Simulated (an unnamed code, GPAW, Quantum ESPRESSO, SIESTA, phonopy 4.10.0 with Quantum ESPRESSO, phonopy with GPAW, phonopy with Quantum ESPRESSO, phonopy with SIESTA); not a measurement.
# GeCl2 (Fm-3m): frozen phonons in the unit cell

Is this structure of GeCl2 (Fm-3m) stable at the zone centre, and do the programs agree?

Method: DFT LDA, plane waves, GBRV ultrasoft pseudopotentials (first level), in Quantum ESPRESSO 7.5.

The structure was built from a prototype and need not be the compound's stable phase.

## 1. The starting structure

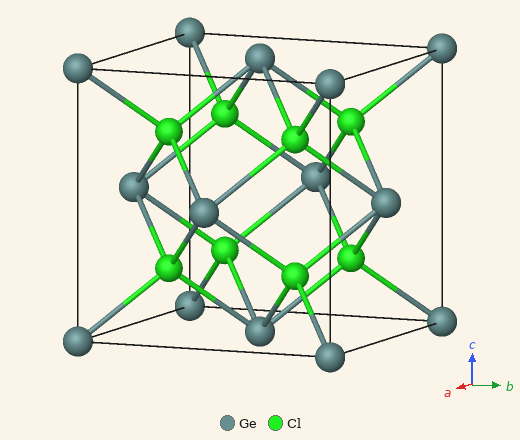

Start, viewed slightly off an axis; germanium teal, chlorine green. This picture shows the conventional cell, with its axes. Some periodic images of atoms are drawn too.

## 2. A first look

A cheap run with smearing and empty bands tells whether the crystal has a gap, which sets the smearing width and the k meshes later on.

This step: DFT LDA, scalar-relativistic, plane waves, PAW; PAW set soft_1 (unnamed code).

Input file input.yaml:

```yaml
crystal:
  lattice:
    - [0.0, 3.22312, 3.22312]
    - [3.22312, 0.0, 3.22312]
    - [3.22312, 3.22312, 0.0]
  atoms:
    - { symbol: Ge, position: [0.0, 0.0, 0.0] }
    - { symbol: Cl, position: [0.25, 0.25, 0.25] }
    - { symbol: Cl, position: [0.75, 0.75, 0.75] }
kpoints:
  mp_grid: { grid: [6, 6, 6] }
hamiltonian:
  xc: lda
  pseudopotentials: { kind: paw, paw: { folder: soft_1 }, xc_functional: pbe }
scf:
  occupations: { method: gaussian, width: 0.1 }
output:
  forces: true
  stress: true
  eigenvalues: true
```

Command:

```sh
dft run input.yaml --threads 4 --pin off --max-ram 9216MiB --backend cpu --events-out ev --progress --plain --runs-dir out
```

Numbers of over 12 decimals in the logs are rounded to 6 here.

Output:

```text
Engine: dft, aarch64-unknown-linux-gnu
Pseudopotentials: kind: paw
Pseudopotential: Ge, paw, valence charge 14, recommended cutoff 420 eV (normal), soft_1/Ge.paw
Pseudopotential: Cl, paw, valence charge 7, recommended cutoff 420 eV (normal), soft_1/Cl.paw
Functional definition: SPW92
  exchange = slater_x
  correlation = pw_c
Crystal: 3 atoms, lattice volume = 66.967 Å³
Basis set: ecut = 420 eV, 1363 PW (Γ)
Bands: 18, of which v1, the nominal top of the filled ones, is band 14 counted from 1 (13 counted from 0)
Symmetry: 48 space group operations
Space group: Fm-3m (ITA 225), of the structure as read, at distance tolerance 4.1e-5 Å
k-points: 16 of 216
Non-local potential: Ge, projectors of the file, l = 0: 2, l = 1: 2, l = 2: 3, l = 3: 1
Non-local potential: Cl, projectors of the file, l = 0: 2, l = 1: 2, l = 2: 1
PAW form: soft (Blöchl's): semilocal exchange-correlation on the pseudo side does not see the compensation charge
[...]
E_ewald      = -1975.914960
  E_core_change = 2.289310  (= ΣΔE_core)
  E_smearing   = -0.000000  (= −TS)
  E_closure    = -0.000000  (closes the sum)
  Σ components = -6305.800553   (vs F -6305.800553, Δ=0.00e0)
--- Forces (eV/Å), atoms counted from 1 ---
  atom   1  Ge    -0.00000000     0.00000000     0.00000000
  atom   2  Cl     0.00000000     0.00000000     0.00000000
  atom   3  Cl    -0.00000000     0.00000000     0.00000000
  max |Σ_I F_I| component: 4.63e-17 eV/Å
--- Stress (GPa, compression-positive) ---
       -0.827629      -0.000000       0.000000
       -0.000000      -0.827629      -0.000000
       -0.000000       0.000000      -0.827629
  P = ⅓ Tr σ = -0.8276 GPa (-8.276 kbar)
--- Band table (eV; the first three rows and the last of 16) ---
  k-point 0: bands = [... 10 lower, 1.4284, 2.7882, 2.7882, 2.7882, 6.9953, 6.9953, 6.9953, 12.2223]
  k-point 1: bands = [... 10 lower, 1.3952, 2.6358, 2.6358, 3.5513, 7.2507, 7.3225, 7.3225, 12.6835]
  k-point 2: bands = [... 10 lower, 1.3673, 2.3100, 2.3100, 4.2128, 8.1088, 8.1088, 8.4238, 13.2739]
  k-point 15: bands = [... 10 lower, 2.4631, 3.3887, 3.8167, 4.0227, 8.1992, 9.0327, 9.2937, 12.0559]
[key lines of the parts left out:]
SCF converged after 7 iterations
Free energy (F): -6305.800553 eV
Fermi energy:    5.565843 eV
```

Wall time 0.52 s (4 threads of Arm Neoverse V1, shared host); peak memory 0.3 GiB; 1.5 s of CPU time.

Worked out from the results:

* pressure: -0.8276 GPa
* gap on the k-mesh: 2.329 eV
* volume per atom: 22.32 Å³

A gap of 2.3 eV opens on this mesh, so the crystal is taken as an insulator; the start stands at -0.83 GPa.

## 3. The level's own cell, Quantum ESPRESSO LDA

A level has its own equilibrium cell, which is sought here; levels that aren't relaxed below take the first one's cell. Plane waves with GBRV ultrasoft potentials: the basis doesn't move with the atoms and converges with the cutoff.

This step: DFT LDA, plane waves, GBRV ultrasoft pseudopotentials (Quantum ESPRESSO 7.5).

Input file relax.py:

```python
import os
import numpy as np
from ase.io import read, write
from ase.calculators.espresso import Espresso, EspressoProfile
from ase.constraints import FixSymmetry
from ase.optimize import BFGS
from ase.filters import FrechetCellFilter

def calculator(label):
    return Espresso(profile=EspressoProfile(command='mpirun -n 4 pw.x -nk 4', pseudo_dir=os.path.abspath('pseudo')), directory=label,
                    pseudopotentials={'Ge': 'Ge.upf', 'Cl': 'Cl.upf'}, kpts=(6, 6, 6),
                    input_data=dict(ecutwfc=61.0, ecutrho=366.0, occupations='smearing', smearing='gaussian', degauss=0.002, conv_thr=1e-10,
                                    mixing_beta=0.7, electron_maxstep=200, tprnfor=True, tstress=True, disk_io='none'))

atoms = read('POSCAR')
atoms.set_constraint(FixSymmetry(atoms, symprec=1e-3))
atoms.calc = calculator('relax')
opt = BFGS(FrechetCellFilter(atoms), trajectory='relax.traj')
if not opt.run(fmax=0.002, steps=80):
    raise RuntimeError('relaxation not converged')
print('cell', atoms.cell.cellpar().round(4), 'volume per atom', round(atoms.get_volume() / len(atoms), 4))
```

Input file POSCAR:

```
Ge Cl
 1.0000000000000000
     0.0000000000000000    3.2231200000000002    3.2231200000000002
     3.2231200000000002    0.0000000000000000    3.2231200000000002
     3.2231200000000002    3.2231200000000002    0.0000000000000000
 Ge  Cl 
   1   2
Direct
  0.0000000000000000  0.0000000000000000 -0.0000000000000000
  0.2500000000000000  0.2500000000000000  0.2500000000000000
  0.7500000000000000  0.7500000000000000  0.7500000000000000
```

Command:

```sh
python relax.py
```

Output:

```text
[clock times left out]
Step          Energy          fmax
BFGS:    0    -3806.940146        0.121599
BFGS:    1    -3806.940744        0.108662
BFGS:    2    -3806.942909        0.001875
cell [ 4.5334  4.5334  4.5334 60.     60.     60.    ] volume per atom 21.9607
```

Hardware: 4 MPI ranks.

The steps of the relaxation:

```
step  energy less that of the first step (eV)  volume (Å³)
   1                                   0.0000        66.97
   2                                  -0.0006        66.85
   3                                  -0.0028        65.88
```

```
conventional cell, symmetrised  before  after  change
                         a (Å)   6.446  6.411  -0.5 %
                         b (Å)   6.446  6.411  -0.5 %
                         c (Å)   6.446  6.411  -0.5 %
              volume (Å³/atom)   22.32  21.96  -1.6 %
```

The relaxed structure:

```cif
data_structure
_symmetry_space_group_name_H-M 'P 1'
_symmetry_Int_Tables_number 1
_cell_length_a 4.5334
_cell_length_b 4.5334
_cell_length_c 4.5334
_cell_angle_alpha 60.000
_cell_angle_beta 60.000
_cell_angle_gamma 60.000
_cell_volume 65.88
loop_
_atom_site_label
_atom_site_type_symbol
_atom_site_fract_x
_atom_site_fract_y
_atom_site_fract_z
_atom_site_occupancy
Ge1 Ge 0.00000 0.00000 0.00000 1
Cl2 Cl 0.25000 0.25000 0.25000 1
Cl3 Cl 0.75000 0.75000 0.75000 1
```

Worked out from the results:

```
volume per atom : 21.96 Å³
```

The cutoff is raised for this step, since the stress converges more slowly than the forces and a low one would shrink the cell.

## 4. Forces on displaced atoms, Quantum ESPRESSO LDA (own cell)

At the zone centre all cells move alike, so single atoms of the unit cell are moved, by 0.01 Å along the few directions that symmetry leaves unlike.

Input file forces.py:

```python
import os
import numpy as np
from ase.io import read, write
from ase.calculators.espresso import Espresso, EspressoProfile
from glob import glob

def calculator(label):
    return Espresso(profile=EspressoProfile(command='mpirun -n 4 pw.x -nk 4', pseudo_dir=os.path.abspath('pseudo')), directory=label,
                    pseudopotentials={'Ge': 'Ge.upf', 'Cl': 'Cl.upf'}, kpts=(6, 6, 6),
                    input_data=dict(ecutwfc=45.0, ecutrho=270.0, occupations='smearing', smearing='gaussian', degauss=0.002, conv_thr=1e-10,
                                    mixing_beta=0.7, electron_maxstep=200, tprnfor=True, tstress=False, disk_io='none'))

forces = []
for name in sorted(glob('POSCAR-*')):
    atoms = read(name, format='vasp')
    atoms.calc = calculator(name.replace('POSCAR', 'disp'))
    forces.append(atoms.get_forces())
    print(name, 'energy', round(atoms.get_potential_energy(), 6), 'eV  largest force', round(float(abs(forces[-1]).max()), 5), 'eV/A', flush=True)
np.save('forces.npy', np.array(forces))
```

Input file POSCAR:

```
Ge Cl
 1.0000000000000000
     0.0000000000000000    3.2056254999999991    3.2056254999999978
     3.2056254999999991    0.0000000000000000    3.2056255000000000
     3.2056254999999991    3.2056255000000013    0.0000000000000000
 Ge  Cl 
   1   2
Direct
  0.0000000000000000  0.0000000000000000  0.0000000000000000
  0.2500000000000000  0.2500000000000000  0.2500000000000000
  0.7500000000000000  0.7500000000000001  0.7500000000000000
```

Input file displace.py:

```python
import phonopy
from phonopy.interface.calculator import read_crystal_structure, write_supercells_with_displacements

cell, info = read_crystal_structure('POSCAR', interface_mode='vasp')
ph = phonopy.Phonopy(cell, supercell_matrix=[1, 1, 1], primitive_matrix='P')
ph.generate_displacements(distance=0.01)
write_supercells_with_displacements('vasp', ph.supercell, ph.supercells_with_displacements)
ph.save('phonopy_disp.yaml')
print(len(ph.supercells_with_displacements), 'displaced supercells of', len(ph.supercell), 'atoms')
```

Command:

```sh
python displace.py
python forces.py
```

Output:

```text
POSCAR-001 energy -3806.936273 eV  largest force 0.0015 eV/A
POSCAR-002 energy -3806.936123 eV  largest force 0.01986 eV/A
```

The largest force components lie between 0.0015 and 0.020 eV/Å; forces this small want a tight SCF. The forces are taken at 45 Ry, well under the cutoff of the relaxation, so they carry a larger basis error.

## 5. From forces to phonons, Quantum ESPRESSO LDA (own cell)

Forces over shifts give the constants, symmetry fills in the rest, and the drift of the forces is removed so that the acoustic modes vanish at Γ.

Input file phonons.py:

```python
import numpy as np
import phonopy

ph = phonopy.load('phonopy_disp.yaml', produce_fc=False, is_nac=False)
f = np.load('forces.npy')
ph.forces = f - f.mean(axis=1, keepdims=True)
ph.produce_force_constants()
ph.symmetrize_force_constants()
ph.run_qpoints([[0, 0, 0]])
print('THz', np.round(ph.qpoints.frequencies[0], 3))
ph.set_irreps([0, 0, 0], degeneracy_tolerance=0.05)
ph.show_irreps()
```

Command:

```sh
python phonons.py
```

Output:

```text
THz [-1.185 -1.185 -1.185 -0.     0.     0.     6.169  6.169  6.169]

-------------------------------
  Irreducible representations
-------------------------------
q-point: [0. 0. 0.]
Point group: m-3m
Point group at q-point: m-3m

Original rotation matrices:

     1         2         3         4         5         6
 --------  --------  --------  --------  --------  --------
  1  0  0  -1  0  0   1  1  1  -1 -1 -1   0  1  0   0 -1  0
  0  1  0   0 -1  0   0  0 -1   0  0  1   1  0  0  -1  0  0
  0  0  1   0  0 -1  -1  0  0   1  0  0  -1 -1 -1   1  1  1

     7         8         9        10        11        12
 --------  --------  --------  --------  --------  --------
  0  0 -1   0  0  1  -1 -1 -1   1  1  1   0 -1  0   0  1  0
  1  1  1  -1 -1 -1   0  0  1   0  0 -1  -1  0  0   1  0  0
  0 -1  0   0  1  0   0  1  0   0 -1  0   0  0 -1   0  0  1

    13        14        15        16        17        18
 --------  --------  --------  --------  --------  --------
  0  0  1   0  0 -1  -1  0  0   1  0  0   0  0  1   0  0 -1
 -1 -1 -1   1  1  1   0 -1  0   0  1  0   1  0  0  -1  0  0
  1  0  0  -1  0  0   1  1  1  -1 -1 -1   0  1  0   0 -1  0

    19        20        21        22        23        24
 --------  --------  --------  --------  --------  --------
 -1  0  0   1  0  0  -1 -1 -1   1  1  1   0 -1  0   0  1  0
  1  1  1  -1 -1 -1   0  1  0   0 -1  0   0  0 -1   0  0  1
  0  0 -1   0  0  1   1  0  0  -1  0  0   1  1  1  -1 -1 -1

    25        26        27        28        29        30
 --------  --------  --------  --------  --------  --------
  0  1  0   0 -1  0   0  0 -1   0  0  1   1  0  0  -1  0  0
 -1 -1 -1   1  1  1   0 -1  0   0  1  0   0  0  1   0  0 -1
  0  0  1   0  0 -1  -1  0  0   1  0  0  -1 -1 -1   1  1  1

    31        32        33        34        35        36
 --------  --------  --------  --------  --------  --------
  1  1  1  -1 -1 -1   0  1  0   0 -1  0   0  0 -1   0  0  1
[...]
37        38        39        40        41        42
 --------  --------  --------  --------  --------  --------
[...]
43        44        45        46        47        48
 --------  --------  --------  --------  --------  --------
[...]
Transformation matrix:

 0.000  0.500  0.500
 0.500  0.000  0.500
 0.500  0.500  0.000

Rotation matrices after transformation matrix:

     E         i        C4        S4       C4^2       sgh
 --------  --------  --------  --------  --------  --------
[...]
C4        S4       C4^2       sgh       C2        sgd
 --------  --------  --------  --------  --------  --------
[...]
C4^2       sgh       C2        sgd       C3        S6
 --------  --------  --------  --------  --------  --------
[...]
C2        sgd       C3        S6        C4        S4
 --------  --------  --------  --------  --------  --------
[...]
C3        S6        C2        sgd       C3        S6
 --------  --------  --------  --------  --------  --------
[...]
C4        S4        C3        S6        C4        S4
 --------  --------  --------  --------  --------  --------
[...]
0  1  0   0 -1  0   0  0  1   0  0 -1   0  0  1   0  0 -1
  1  0  0  -1  0  0   1  0  0  -1  0  0   0 -1  0   0  1  0

    C3        S6        C2        sgd       C3        S6
 --------  --------  --------  --------  --------  --------
  0 -1  0   0  1  0  -1  0  0   1  0  0   0 -1  0   0  1  0
  0  0  1   0  0 -1   0  0  1   0  0 -1   0  0 -1   0  0  1
 -1  0  0   1  0  0   0  1  0   0 -1  0   1  0  0  -1  0  0

    C2        sgd       C3        S6        C4        S4
 --------  --------  --------  --------  --------  --------
 -1  0  0   1  0  0   0  1  0   0 -1  0   1  0  0  -1  0  0
  0  0 -1   0  0  1   0  0 -1   0  0  1   0  0 -1   0  0  1
  0 -1  0   0  1  0  -1  0  0   1  0  0   0  1  0   0 -1  0

Character table:

  1 (  -1.185): T1u
    ( 3,   0.0) ( 3, 180.0) ( 1,   0.0) ( 1, 180.0) ( 1, 180.0) ( 1,   0.0)
    ( 1,   0.0) ( 1, 180.0) ( 1, 180.0) ( 1,   0.0) ( 1, 180.0) ( 1,   0.0)
    ( 1, 180.0) ( 1,   0.0) ( 1, 180.0) ( 1,   0.0) ( 0,   0.0) ( 0,   0.0)
    ( 1, 180.0) ( 1,   0.0) ( 0,   0.0) ( 0,   0.0) ( 1,   0.0) ( 1, 180.0)
    ( 0,   0.0) ( 0,   0.0) ( 1, 180.0) ( 1,   0.0) ( 0,   0.0) ( 0,   0.0)
    ( 1,   0.0) ( 1, 180.0) ( 0,   0.0) ( 0,   0.0) ( 1,   0.0) ( 1, 180.0)
    ( 0,   0.0) ( 0,   0.0) ( 1, 180.0) ( 1,   0.0) ( 0,   0.0) ( 0,   0.0)
    ( 1, 180.0) ( 1,   0.0) ( 0,   0.0) ( 0,   0.0) ( 1,   0.0) ( 1, 180.0)

  4 (   0.000): T1u
    ( 3,   0.0) ( 3, 180.0) ( 1,   0.0) ( 1, 180.0) ( 1, 180.0) ( 1,   0.0)
    ( 1,   0.0) ( 1, 180.0) ( 1, 180.0) ( 1,   0.0) ( 1, 180.0) ( 1,   0.0)
    ( 1, 180.0) ( 1,   0.0) ( 1, 180.0) ( 1,   0.0) ( 0,   0.0) ( 0,   0.0)
    ( 1, 180.0) ( 1,   0.0) ( 0,   0.0) ( 0,   0.0) ( 1,   0.0) ( 1, 180.0)
    ( 0,   0.0) ( 0,   0.0) ( 1, 180.0) ( 1,   0.0) ( 0,   0.0) ( 0,   0.0)
    ( 1,   0.0) ( 1, 180.0) ( 0,   0.0) ( 0,   0.0) ( 1,   0.0) ( 1, 180.0)
    ( 0,   0.0) ( 0,   0.0) ( 1, 180.0) ( 1,   0.0) ( 0,   0.0) ( 0,   0.0)
    ( 1, 180.0) ( 1,   0.0) ( 0,   0.0) ( 0,   0.0) ( 1,   0.0) ( 1, 180.0)

  7 (   6.169): T2g
    ( 3,   0.0) ( 3,   0.0) ( 1, 180.0) ( 1, 180.0) ( 1, 180.0) ( 1, 180.0)
    ( 1, 180.0) ( 1, 180.0) ( 1, 180.0) ( 1, 180.0) ( 1,   0.0) ( 1,   0.0)
    ( 1, 180.0) ( 1, 180.0) ( 1,   0.0) ( 1,   0.0) ( 0,   0.0) ( 0,   0.0)
    ( 1,   0.0) ( 1,   0.0) ( 0,   0.0) ( 0,   0.0) ( 1, 180.0) ( 1, 180.0)
    ( 0,   0.0) ( 0,   0.0) ( 1,   0.0) ( 1,   0.0) ( 0,   0.0) ( 0,   0.0)
    ( 1, 180.0) ( 1, 180.0) ( 0,   0.0) ( 0,   0.0) ( 1, 180.0) ( 1, 180.0)
    ( 0,   0.0) ( 0,   0.0) ( 1,   0.0) ( 1,   0.0) ( 0,   0.0) ( 0,   0.0)
    ( 1,   0.0) ( 1,   0.0) ( 0,   0.0) ( 0,   0.0) ( 1, 180.0) ( 1, 180.0)
```

Numbers from this step:

* highest optical zone-centre mode (no LO-TO term): 205.8 cm⁻¹
* lowest optical zone-centre mode: -39.52 cm⁻¹

No LO-TO term; unit eigenvectors of the mass-weighted matrix. Modes at Γ, with each element's share of the kinetic energy (negative means imaginary):

```
mode  frequency (cm⁻¹)  symmetry  Ge %  Cl %
   1             -39.5       T1u    49    51
   2             -39.5       T1u    49    51
   3             -39.5       T1u    49    51
   4               0.0       T1u    51    49
   5               0.0       T1u    51    49
   6               0.0       T1u    51    49
   7             205.8       T2g     0   100
   8             205.8       T2g     0   100
   9             205.8       T2g     0   100
```

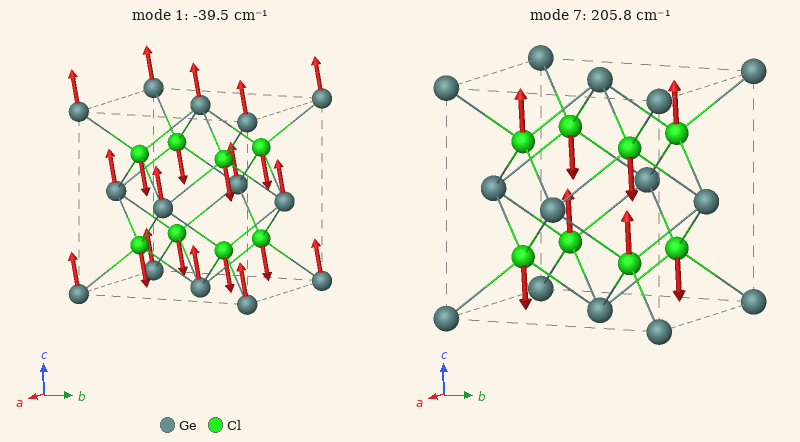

Displacement patterns of modes 1 and 7 at Γ; arrows are exaggerated. Some periodic images of atoms are drawn too.

The lowest optical mode at Γ is imaginary, 40i cm⁻¹.

## 6. The level's own cell, GPAW LDA

A level has its own equilibrium cell, which is sought here; levels that aren't relaxed below take the first one's cell. Plane waves don't move with the atoms and converge with the cutoff; the PAW setups add fixed atomic parts.

This step: DFT LDA, scalar-relativistic, plane waves, GPAW PAW setups (GPAW 26.7.0).

Input file relax.py:

```python
import os
import numpy as np
from ase.io import read, write
from gpaw import GPAW, PW, FermiDirac
from ase.constraints import FixSymmetry
from ase.optimize import BFGS
from ase.filters import FrechetCellFilter

def calculator(label):
    return GPAW(mode=PW(650), xc='LDA', kpts={'size': (6, 6, 6), 'gamma': True}, occupations=FermiDirac(0.01),
                convergence={'forces': 1e-4, 'density': 1e-7}, maxiter=200, txt=label + '.txt')

atoms = read('POSCAR')
atoms.set_constraint(FixSymmetry(atoms, symprec=1e-3))
atoms.calc = calculator('relax')
opt = BFGS(FrechetCellFilter(atoms), trajectory='relax.traj')
if not opt.run(fmax=0.002, steps=80):
    raise RuntimeError('relaxation not converged')
print('cell', atoms.cell.cellpar().round(4), 'volume per atom', round(atoms.get_volume() / len(atoms), 4))
```

POSCAR is that of step 4.

Command:

```sh
mpirun -n 4 gpaw python relax.py
```

Output:

```text
[clock times left out]
Step          Energy          fmax
BFGS:    0      -11.711207        0.029899
BFGS:    1      -11.711243        0.026600
BFGS:    2      -11.711261        0.000051
cell [ 4.5276  4.5276  4.5276 60.     60.     60.    ] volume per atom 21.8759
cell [ 4.5276  4.5276  4.5276 60.     60.     60.    ] volume per atom 21.8759
cell [ 4.5276  4.5276  4.5276 60.     60.     60.    ] volume per atom 21.8759
cell [ 4.5276  4.5276  4.5276 60.     60.     60.    ] volume per atom 21.8759
```

Step by step:

```
step  energy less that of the first step (eV)  volume (Å³)
   1                                   0.0000        65.88
   2                                   0.0000        65.85
   3                                  -0.0001        65.63
```

```
conventional cell, symmetrised  before  after  change
                         a (Å)   6.411  6.403  -0.1 %
                         b (Å)   6.411  6.403  -0.1 %
                         c (Å)   6.411  6.403  -0.1 %
              volume (Å³/atom)   21.96  21.88  -0.4 %
```

The relaxed structure:

```xyz
3
Lattice="0.0000 3.2015 3.2015 3.2015 0.0000 3.2015 3.2015 3.2015 0.0000" Properties=species:S:1:pos:R:3 pbc="T T T"
Ge    0.0000    0.0000    0.0000
Cl    1.6007    1.6007    1.6007
Cl    4.8022    4.8022    4.8022
```

Numbers from this step:

```yaml
volume_per_atom: 21.88 Å³
```

Its volume is 0.4 % below that of the first level. The cutoff is raised for this step, since the stress converges more slowly than the forces and a low one would shrink the cell.

(Part 1 of 2 ends here.)

[Host names and launcher messages were left out of these logs when they were recorded.]

[Logs are printed without paths, hosts, clocks, repeated set-up lines and the standing remarks that a program may print on its own settings, such as how far it seeks lower states.]

[Hosts, paths, dates, database ids (printed as entryN), source tags and the programs' standing remarks are cut or masked in the printed files.]
